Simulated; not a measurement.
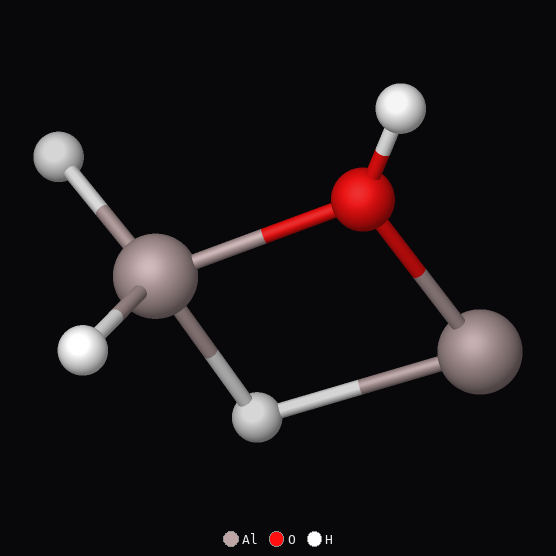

The computed structure is the end point of a PBE0-D4/def2-TZVP optimisation. No frequency run is at hand to confirm it as a minimum. Level of theory: RKS PBE0-D4/def2-TZVPP.

Computed properties:

The species is Al2H4O.
- HOMO energy (Kohn–Sham orbital): −6.32 eV
- LUMO energy (Kohn–Sham orbital): −1.53 eV
- HOMO–LUMO gap: 4.80 eV
- dispersion correction: −10.9 kJ/mol

The PBE0-D4/def2-TZVPP run behind this (7 atoms in its input) took 2.2 s (wall time) on 2 threads of Arm Neoverse V1. The host was shared, and the program was a development build.
